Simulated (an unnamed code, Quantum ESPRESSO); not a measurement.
# From contact to tunnelling: vacuum gaps between two Al(111) faces, part 2 of 5

Wanted: T at the Fermi level along a series, and its decay constant, for vacuum gaps between two Al(111) faces.

Quantum ESPRESSO 7.5; plane-wave DFT, PBEsol, GBRV ultrasoft pseudopotentials; cross-check by the unnamed code with PAW datasets.

So far. Step 2 (SCF with pw.x, 4 Å): The run needed 48 iterations to bring the estimated error under 1e-07 Ry; the largest force on any atom, held or free, is 0.25 eV/Å.

## Step 3: The open system, 4 Å

Level of this step: transmission by pwcond, lead and junction from one cell; plane-wave DFT, PBEsol, GBRV ultrasoft pseudopotentials (Quantum ESPRESSO).

prefixt takes both regions from one run: the lead from 0 to bdl, the scattering region from bdl to bds (units of alat). ikind = 1 puts the same lead on both sides. The program's T_tot counts both spins in a run without spin; the tables below give T per spin.

j0.cond.in

```
&inputcond
  outdir = './out'
  prefixt = 'j0.scf'
  tran_file = 'j0.cond.dat'
  bdl = 2.4494897419
  bds = 15.2806533244
  ikind = 1
  ewind = 4.0
  epsproj = 1e-05
  nz1 = 7
  energy0 = 0.4
  denergy = -0.4
/
10
  0.00000000 0.00000000 0.01562500
  0.00000000 0.12500000 0.09375000
  0.00000000 0.25000000 0.09375000
  0.00000000 0.37500000 0.09375000
  0.00000000 0.50000000 0.04687500
  0.12500000 0.25000000 0.09375000
  0.12500000 0.37500000 0.18750000
  0.12500000 0.50000000 0.18750000
  0.25000000 0.50000000 0.09375000
  0.25000000 0.62500000 0.09375000
3
```

Started as:

```console
$ OMP_NUM_THREADS=1 mpirun -n 4 pwcond.x -in j0.cond.in > j0.cond.out
```

Output:

```text
[banner, memory and clock lines left out]
Program PWCOND v.7.5 starts

          URL

     ./out/j0.scf.save/

     IMPORTANT: XC functional enforced from input :
     Exchange-correlation= PBESOL
                           (   1   4  10   8   0   0   0)
     Any further DFT definition will be discarded
     Please, verify this is what you really want

     Reading collected, re-writing distributed wavefunctions

===== INPUT FILE containing all the regions =====

     GEOMETRY:

     lattice parameter (alat)  =       5.3984  a.u.
     the volume                =    2081.9402 (a.u.)^3
     the cross section         =      25.2384 (a.u.)^2
     l of the unit cell        =      15.2807 (alat)
     number of atoms/cell      =           18
     number of atomic types    =            1

     crystal axes: (cart. coord. in units of alat)
               a(1) = (  1.0000  0.0000  0.0000 )
               a(2) = (  0.5000  0.8660  0.0000 )
               a(3) = (  0.0000  0.0000 15.2807 )

   Cartesian axes

     site n.     atom                  positions (alat units)
          1        Al     tau(  1)=(  0.0000  0.0000 15.2807  )
          2        Al     tau(  2)=(  0.5000  0.2887  0.8165  )
          3        Al     tau(  3)=(  1.0000  0.5774  1.6330  )
          4        Al     tau(  4)=(  0.0000  0.0000  2.4495  )
          5        Al     tau(  5)=(  0.5000  0.2887  3.2660  )
          6        Al     tau(  6)=(  1.0000  0.5774  4.0825  )
          7        Al     tau(  7)=(  0.0000  0.0000  4.8990  )
          8        Al     tau(  8)=(  0.5000  0.2887  5.7155  )
          9        Al     tau(  9)=(  1.0000  0.5774  6.5320  )
         10        Al     tau( 10)=(  0.0000  0.0000  7.9322  )
         11        Al     tau( 11)=(  0.5000  0.2887  8.7487  )
         12        Al     tau( 12)=(  1.0000  0.5774  9.5652  )
         13        Al     tau( 13)=(  0.0000  0.0000 10.3817  )
         14        Al     tau( 14)=(  0.5000  0.2887 11.1982  )
         15        Al     tau( 15)=(  1.0000  0.5774 12.0147  )
         16        Al     tau( 16)=(  0.0000  0.0000 12.8312  )
         17        Al     tau( 17)=(  0.5000  0.2887 13.6477  )
         18        Al     tau( 18)=(  1.0000  0.5774 14.4642  )

     nr1s                      =           24
     nr2s                      =           24
     nr3s                      =          360
     nr1sx                     =           24
     nr2sx                     =           24
     nr3sx                     =          360
     nr1                       =           25
     nr2                       =           25
     nr3                       =          375
     nr1x                      =           25
     nr2x                      =           25
     nr3x                      =          375

 _______________________________
  Radii of nonlocal spheres:

     type       ibeta     ang. mom.          radius (alat units)
       Al         1         0                    0.3554
       Al         2         1                    0.3554
       Al         3         2                    0.3554
----- General information -----

--- T calc. with identical leads (ikind=1) ---

     nrx                       =           24
     nry                       =           24
     nz1                       =            7

     energy0               =         4.0E-01
     denergy               =        -4.0E-01
     nenergy               =          3
     ecut2d                =         4.0E+01
     ewind                 =         4.0E+00
     epsproj               =         1.0E-05

     number of k_|| points=   10
                       cryst. coord.
        k(    1) = (   0.0000000   0.0000000), wk =   0.0156250
        k(    2) = (   0.0000000   0.1250000), wk =   0.0937500
        k(    3) = (   0.0000000   0.2500000), wk =   0.0937500
        k(    4) = (   0.0000000   0.3750000), wk =   0.0937500
        k(    5) = (   0.0000000   0.5000000), wk =   0.0468750
        k(    6) = (   0.1250000   0.2500000), wk =   0.0937500
        k(    7) = (   0.1250000   0.3750000), wk =   0.1875000
        k(    8) = (   0.1250000   0.5000000), wk =   0.1875000
        k(    9) = (   0.2500000   0.5000000), wk =   0.0937500
        k(   10) = (   0.2500000   0.6250000), wk =   0.0937500
----- Information about left/right lead -----

     nocros                   =            9
     noins                    =           18
     norb                     =           36
     norbf                    =          144
     nrz                      =           58

      iorb      type   ibeta   ang. mom.   m       position (alat)
        1        1       1        0        1   taunew(   1)=(  0.0000  0.0000  0.0000)
        2        1       2        1        1   taunew(   2)=(  0.0000  0.0000  0.0000)
        3        1       2        1        2   taunew(   3)=(  0.0000  0.0000  0.0000)
        4        1       2        1        3   taunew(   4)=(  0.0000  0.0000  0.0000)
        5        1       3        2        1   taunew(   5)=(  0.0000  0.0000  0.0000)
        6        1       3        2        2   taunew(   6)=(  0.0000  0.0000  0.0000)
        7        1       3        2        3   taunew(   7)=(  0.0000  0.0000  0.0000)
        8        1       3        2        4   taunew(   8)=(  0.0000  0.0000  0.0000)
        9        1       3        2        5   taunew(   9)=(  0.0000  0.0000  0.0000)
       10        1       1        0        1   taunew(  10)=(  0.5000  0.2887  0.8165)
       11        1       2        1        1   taunew(  11)=(  0.5000  0.2887  0.8165)
       12        1       2        1        2   taunew(  12)=(  0.5000  0.2887  0.8165)
       13        1       2        1        3   taunew(  13)=(  0.5000  0.2887  0.8165)
       14        1       3        2        1   taunew(  14)=(  0.5000  0.2887  0.8165)
       15        1       3        2        2   taunew(  15)=(  0.5000  0.2887  0.8165)
       16        1       3        2        3   taunew(  16)=(  0.5000  0.2887  0.8165)
       17        1       3        2        4   taunew(  17)=(  0.5000  0.2887  0.8165)
       18        1       3        2        5   taunew(  18)=(  0.5000  0.2887  0.8165)
       19        1       1        0        1   taunew(  19)=(  1.0000  0.5774  1.6330)
       20        1       2        1        1   taunew(  20)=(  1.0000  0.5774  1.6330)
       21        1       2        1        2   taunew(  21)=(  1.0000  0.5774  1.6330)
       22        1       2        1        3   taunew(  22)=(  1.0000  0.5774  1.6330)
       23        1       3        2        1   taunew(  23)=(  1.0000  0.5774  1.6330)
       24        1       3        2        2   taunew(  24)=(  1.0000  0.5774  1.6330)
[...]
97        1       3        2        3   taunew(  97)=(  0.5000  0.2887  8.7487)
       98        1       3        2        4   taunew(  98)=(  0.5000  0.2887  8.7487)
       99        1       3        2        5   taunew(  99)=(  0.5000  0.2887  8.7487)
      100        1       1        0        1   taunew( 100)=(  1.0000  0.5774  9.5652)
      101        1       2        1        1   taunew( 101)=(  1.0000  0.5774  9.5652)
      102        1       2        1        2   taunew( 102)=(  1.0000  0.5774  9.5652)
      103        1       2        1        3   taunew( 103)=(  1.0000  0.5774  9.5652)
      104        1       3        2        1   taunew( 104)=(  1.0000  0.5774  9.5652)
      105        1       3        2        2   taunew( 105)=(  1.0000  0.5774  9.5652)
      106        1       3        2        3   taunew( 106)=(  1.0000  0.5774  9.5652)
      107        1       3        2        4   taunew( 107)=(  1.0000  0.5774  9.5652)
      108        1       3        2        5   taunew( 108)=(  1.0000  0.5774  9.5652)
      109        1       1        0        1   taunew( 109)=(  0.0000  0.0000 10.3817)
      110        1       2        1        1   taunew( 110)=(  0.0000  0.0000 10.3817)
      111        1       2        1        2   taunew( 111)=(  0.0000  0.0000 10.3817)
      112        1       2        1        3   taunew( 112)=(  0.0000  0.0000 10.3817)
      113        1       3        2        1   taunew( 113)=(  0.0000  0.0000 10.3817)
      114        1       3        2        2   taunew( 114)=(  0.0000  0.0000 10.3817)
      115        1       3        2        3   taunew( 115)=(  0.0000  0.0000 10.3817)
      116        1       3        2        4   taunew( 116)=(  0.0000  0.0000 10.3817)
      117        1       3        2        5   taunew( 117)=(  0.0000  0.0000 10.3817)
      118        1       1        0        1   taunew( 118)=(  0.5000  0.2887 11.1982)
      119        1       2        1        1   taunew( 119)=(  0.5000  0.2887 11.1982)
      120        1       2        1        2   taunew( 120)=(  0.5000  0.2887 11.1982)
      121        1       2        1        3   taunew( 121)=(  0.5000  0.2887 11.1982)
      122        1       3        2        1   taunew( 122)=(  0.5000  0.2887 11.1982)
      123        1       3        2        2   taunew( 123)=(  0.5000  0.2887 11.1982)
      124        1       3        2        3   taunew( 124)=(  0.5000  0.2887 11.1982)
      125        1       3        2        4   taunew( 125)=(  0.5000  0.2887 11.1982)
      126        1       3        2        5   taunew( 126)=(  0.5000  0.2887 11.1982)
      127        1       1        0        1   taunew( 127)=(  1.0000  0.5774 12.0147)
      128        1       2        1        1   taunew( 128)=(  1.0000  0.5774 12.0147)
      129        1       2        1        2   taunew( 129)=(  1.0000  0.5774 12.0147)
      130        1       2        1        3   taunew( 130)=(  1.0000  0.5774 12.0147)
      131        1       3        2        1   taunew( 131)=(  1.0000  0.5774 12.0147)
      132        1       3        2        2   taunew( 132)=(  1.0000  0.5774 12.0147)
      133        1       3        2        3   taunew( 133)=(  1.0000  0.5774 12.0147)
      134        1       3        2        4   taunew( 134)=(  1.0000  0.5774 12.0147)
      135        1       3        2        5   taunew( 135)=(  1.0000  0.5774 12.0147)
      136        1       1        0        1   taunew( 136)=(  0.0000  0.0000 12.8312)
      137        1       2        1        1   taunew( 137)=(  0.0000  0.0000 12.8312)
      138        1       2        1        2   taunew( 138)=(  0.0000  0.0000 12.8312)
      139        1       2        1        3   taunew( 139)=(  0.0000  0.0000 12.8312)
      140        1       3        2        1   taunew( 140)=(  0.0000  0.0000 12.8312)
      141        1       3        2        2   taunew( 141)=(  0.0000  0.0000 12.8312)
      142        1       3        2        3   taunew( 142)=(  0.0000  0.0000 12.8312)
      143        1       3        2        4   taunew( 143)=(  0.0000  0.0000 12.8312)
      144        1       3        2        5   taunew( 144)=(  0.0000  0.0000 12.8312)
 ngper, shell number =           85          11
 ngper, n2d =           85          60
---  E-Ef =    0.4000000  k =    0.0000000   0.0000000
---  ie =          1  ik =          1
 Nchannels of the left tip =            1
 Right moving states:
   k1(2pi/a)   k2(2pi/a)   E-Ef (eV)
   0.0079238   0.0000008   0.4000000
 Left moving states:
   k1(2pi/a)   k2(2pi/a)   E-Ef (eV)
  -0.0079238   0.0000008   0.4000000

 to transmit
 Band j to band i transmissions and reflections:
    j         i     |T_ij|^2    |R_ij|^2

    1 -->     1     0.69570     0.30430
   Total T_j, R_j =    0.69570  0.30430

E-Ef(ev), T(x2 spins) =    0.4000000   1.3914012
---  E-Ef =    0.0000000  k =    0.0000000   0.0000000
---  ie =          2  ik =          1
 Nchannels of the left tip =            1
 Right moving states:
   k1(2pi/a)   k2(2pi/a)   E-Ef (eV)
  -0.0279146   0.0000009   0.0000000
 Left moving states:
   k1(2pi/a)   k2(2pi/a)   E-Ef (eV)
   0.0279146   0.0000009   0.0000000

 to transmit
 Band j to band i transmissions and reflections:
    j         i     |T_ij|^2    |R_ij|^2

    1 -->     1     0.65225     0.34775
   Total T_j, R_j =    0.65225  0.34775

E-Ef(ev), T(x2 spins) =    0.0000000   1.3045079
---  E-Ef =   -0.4000000  k =    0.0000000   0.0000000
---  ie =          3  ik =          1
 Nchannels of the left tip =            1
 Right moving states:
   k1(2pi/a)   k2(2pi/a)   E-Ef (eV)
  -0.0643088   0.0000009  -0.4000000
 Left moving states:
   k1(2pi/a)   k2(2pi/a)   E-Ef (eV)
   0.0643088   0.0000009  -0.4000000

 to transmit
 Band j to band i transmissions and reflections:
    j         i     |T_ij|^2    |R_ij|^2

    1 -->     1     0.61652     0.38348
   Total T_j, R_j =    0.61652  0.38348

E-Ef(ev), T(x2 spins) =   -0.4000000   1.2330325
 ngper, shell number =           85          45
 ngper, n2d =           85          62
[... further energies and points left out ...]
---  E-Ef =    0.4000000  k =    0.2500000   0.6250000
---  ie =          1  ik =         10
 Nchannels of the left tip =            1
 Right moving states:
   k1(2pi/a)   k2(2pi/a)   E-Ef (eV)
   0.2466076   0.0000013   0.4000000
 Left moving states:
   k1(2pi/a)   k2(2pi/a)   E-Ef (eV)
  -0.2466078   0.0000013   0.4000000

 to transmit
 Band j to band i transmissions and reflections:
    j         i     |T_ij|^2    |R_ij|^2

    1 -->     1     0.12748     0.87252
   Total T_j, R_j =    0.12748  0.87252

E-Ef(ev), T(x2 spins) =    0.4000000   0.2549674
---  E-Ef =    0.0000000  k =    0.2500000   0.6250000
---  ie =          2  ik =         10
 Nchannels of the left tip =            1
 Right moving states:
   k1(2pi/a)   k2(2pi/a)   E-Ef (eV)
   0.1790370   0.0000014   0.0000000
 Left moving states:
   k1(2pi/a)   k2(2pi/a)   E-Ef (eV)
  -0.1790372   0.0000014   0.0000000

 to transmit
 Band j to band i transmissions and reflections:
    j         i     |T_ij|^2    |R_ij|^2

    1 -->     1     0.00107     0.99893
   Total T_j, R_j =    0.00107  0.99893

E-Ef(ev), T(x2 spins) =    0.0000000   0.0021348
---  E-Ef =   -0.4000000  k =    0.2500000   0.6250000
---  ie =          3  ik =         10
 Nchannels of the left tip =            1
 Right moving states:
   k1(2pi/a)   k2(2pi/a)   E-Ef (eV)
   0.0938877   0.0000015  -0.4000000
 Left moving states:
   k1(2pi/a)   k2(2pi/a)   E-Ef (eV)
  -0.0938879   0.0000015  -0.4000000

 to transmit
 Band j to band i transmissions and reflections:
    j         i     |T_ij|^2    |R_ij|^2

    1 -->     1     0.13512     0.86488
   Total T_j, R_j =    0.13512  0.86488

E-Ef(ev), T(x2 spins) =   -0.4000000   0.2702415
   T_tot     0.40000      0.94664E+00
   T_tot     0.00000      0.72574E+00
   T_tot    -0.40000      0.63203E+00

Note: The following floating-point exceptions are signalling: IEEE_UNDERFLOW_FLAG
Note: The following floating-point exceptions are signalling: IEEE_UNDERFLOW_FLAG
Note: The following floating-point exceptions are signalling: IEEE_UNDERFLOW_FLAG
Note: The following floating-point exceptions are signalling: IEEE_UNDERFLOW_FLAG
```

Numbers from this step:

```
lead channels at the Fermi level, one spin : 1.234
transmission at the Fermi level, one spin  : 0.3629
conductance                                : 0.3629 G₀
```

Per spin; mean over the k mesh across the current. Open channels, zone mean against energy, zero at the Fermi level:

| energy (eV) | open channels, zone mean |
| --- | --- |
| -0.400 | 1.33 |
| 0.000 | 1.23 |
| 0.400 | 1.42 |

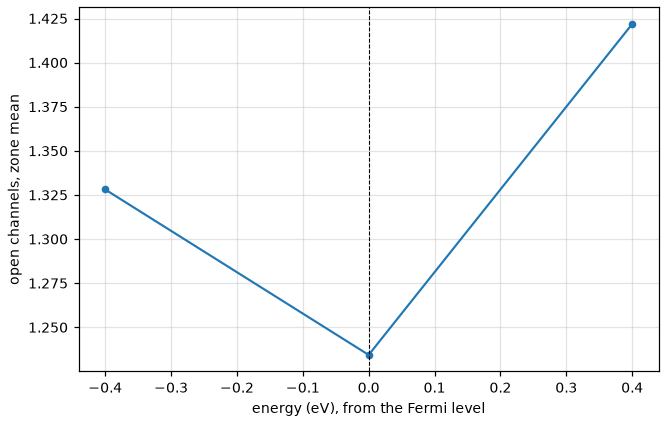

Open channels, zone mean, plotted against energy.

Per spin; mean over the k mesh across the current. The transmission, zone mean by energy, zero at the Fermi level:

| energy (eV) | transmission, zone mean |
| --- | --- |
| -0.400 | 0.316 |
| 0.000 | 0.363 |
| 0.400 | 0.473 |

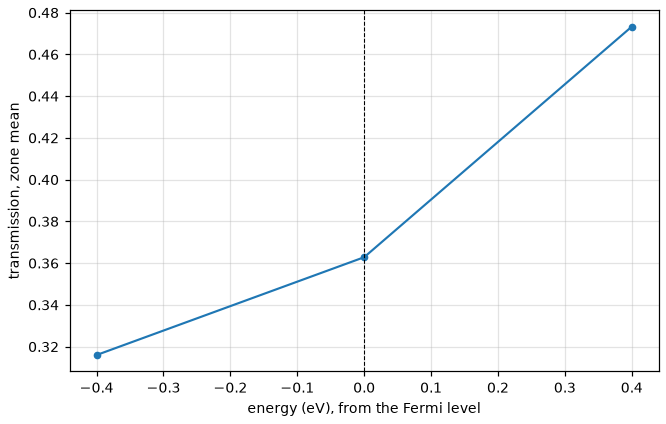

Transmission, zone mean, plotted against energy.

At 0.000 eV; k in fractions of b1, b2. Transmission by k point:

| k1 | k2 | weight | t | channels |
| --- | --- | --- | --- | --- |
| 0 | 0 | 0.01562 | 0.6523 | 1 |
| 0 | 0.125 | 0.09375 | 0.6179 | 1 |
| 0 | 0.25 | 0.09375 | 0.5101 | 1 |
| 0 | 0.375 | 0.09375 | 0.2872 | 2 |
| 0 | 0.5 | 0.04688 | 0.2442 | 2 |
| 0.125 | 0.25 | 0.09375 | 0.5439 | 1 |
| 0.125 | 0.375 | 0.1875 | 0.4774 | 1 |
| 0.125 | 0.5 | 0.1875 | 0.03822 | 1 |
| 0.25 | 0.5 | 0.09375 | 0.6485 | 2 |
| 0.25 | 0.625 | 0.09375 | 0.001067 | 1 |

(Part 2 of 5 ends here.)

[Logs are printed without paths, hosts, clocks, repeated set-up lines and the standing remarks that a program may print on its own settings, such as how far it seeks lower states.]

[Hosts, paths, dates, database ids (printed as entryN), source tags and the programs' standing remarks are cut or masked in the printed files.]

[Maps of the electrostatic potential energy from the unnamed code leave out the sawtooth potential of an applied field or a dipole correction, so their vacuum need not be flat; planar profiles and work functions include it.]
